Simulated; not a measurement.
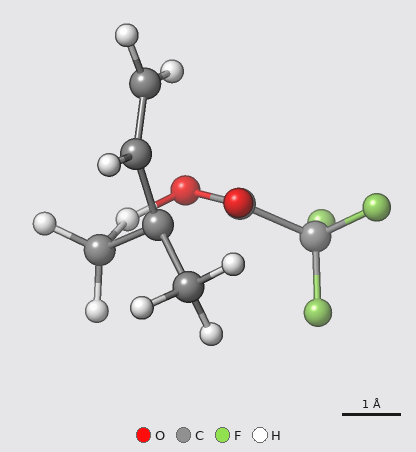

C$_{7}$H$_{9}$F$_{3}$O$_{2}$, before the constrained relaxation. The picture is a ball-and-stick view, seen from a free direction.

The reaction that was planned forms O1–H13 and breaks O7–C8, C12–H13 (atoms numbered from 1 in input order).

All numbers below come from RKS PBE0-D4/def2-SVP.

Input
```yaml
crystal:
  periodic: [false, false, false]
  atoms:
    - {symbol: O, position_ang: [-0.258500, 1.639800, -1.341400]}
    - {symbol: C, position_ang: [-0.701400, 1.444200, -0.208200]}
    - {symbol: C, position_ang: [-1.112800, 2.656200, 0.683600]}
    - {symbol: F, position_ang: [-1.349200, 3.751700, -0.034000]}
    - {symbol: F, position_ang: [-0.125500, 2.948300, 1.550600]}
    - {symbol: F, position_ang: [-2.203500, 2.393300, 1.404900]}
    - {symbol: O, position_ang: [-0.707300, 0.328700, 0.405400]}
    - {symbol: C, position_ang: [0.492800, -0.752300, 0.079500]}
    - {symbol: C, position_ang: [0.969100, -0.990000, 1.501600]}
    - {symbol: C, position_ang: [-0.213600, -1.935500, -0.500300]}
    - {symbol: C, position_ang: [-1.256600, -1.887700, -1.307500]}
    - {symbol: C, position_ang: [1.493800, -0.164400, -0.837000]}
    - {symbol: H, position_ang: [0.780200, 0.876800, -1.414200]}
    - {symbol: H, position_ang: [1.347400, -0.067400, 1.937700]}
    - {symbol: H, position_ang: [1.770400, -1.725600, 1.483400]}
    - {symbol: H, position_ang: [0.153600, -1.362800, 2.117100]}
    - {symbol: H, position_ang: [0.228200, -2.883300, -0.221400]}
    - {symbol: H, position_ang: [-1.700100, -2.784500, -1.704700]}
    - {symbol: H, position_ang: [-1.717800, -0.958200, -1.594200]}
    - {symbol: H, position_ang: [1.764700, -0.810100, -1.658900]}
    - {symbol: H, position_ang: [2.346100, 0.282900, -0.342200]}
basis:
  gaussian: {orbitals: def2-SVP}
hamiltonian: {xc: pbe0, dispersion: d4}
relax: {f_tol: 0.08, max_steps: 120, escape_saddle: false, constraints: [{distance: [0, 12]}, {distance: [6, 7]}, {distance: [11, 12]}]}
```

**Predict the outcome.**

The largest move after the best rigid fit is that of H19, 1.19 Å. By element the largest moves are H 1.19 Å, F 0.74 Å, C 0.59 Å, O 0.42 Å. Near-neighbour distances that change, for instance: C11–H18 1.076 → 1.093 Å, C10–H17 1.082 → 1.098 Å, C2–C3 1.560 → 1.545 Å, C3–F5 1.346 → 1.331 Å. Bond angles that change, for instance: H13–C12–H21 106.6° → 112.5°, H13–C12–H20 105.1° → 109.3°, C8–C12–H13 102.0° → 99.0°. Among other motions, groups turn about C8–C10 by about 35°, O1–C2 by about 25°. The optimiser took 13 steps.

The structure at the end:

```xyz
21

O     0.1209    1.8094   -1.2656
C    -0.4596    1.5451   -0.2182
C    -1.3842    2.5964    0.4353
F    -1.6670    3.5619   -0.4192
F    -0.7737    3.1233    1.4947
F    -2.5173    2.0306    0.8375
O    -0.3833    0.4772    0.4791
C     0.6555   -0.7341    0.0685
C     1.0531   -1.1974    1.4520
C    -0.2194   -1.7256   -0.6359
C    -1.5343   -1.6636   -0.8384
C     1.7415   -0.1717   -0.7861
H     1.0713    0.9361   -1.2863
H     1.6406   -0.4204    1.9619
H     1.6859   -2.0919    1.3472
H     0.1743   -1.4539    2.0596
H     0.3495   -2.5907   -1.0016
H    -2.0499   -2.4641   -1.3757
H    -2.1386   -0.8239   -0.4843
H     1.9983   -0.8451   -1.6145
H     2.6366    0.1024   -0.2101
```

After the run, drawn alike:

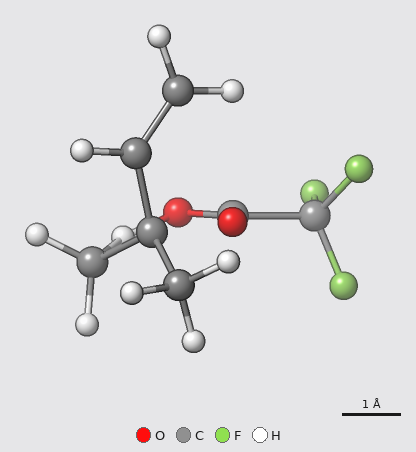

Time and hardware: the PBE0-D4/def2-SVP run behind this (21 atoms in its input) took 11 s on one NVIDIA H100 GPU, with 11 threads (processor not recorded). The program was a development build.
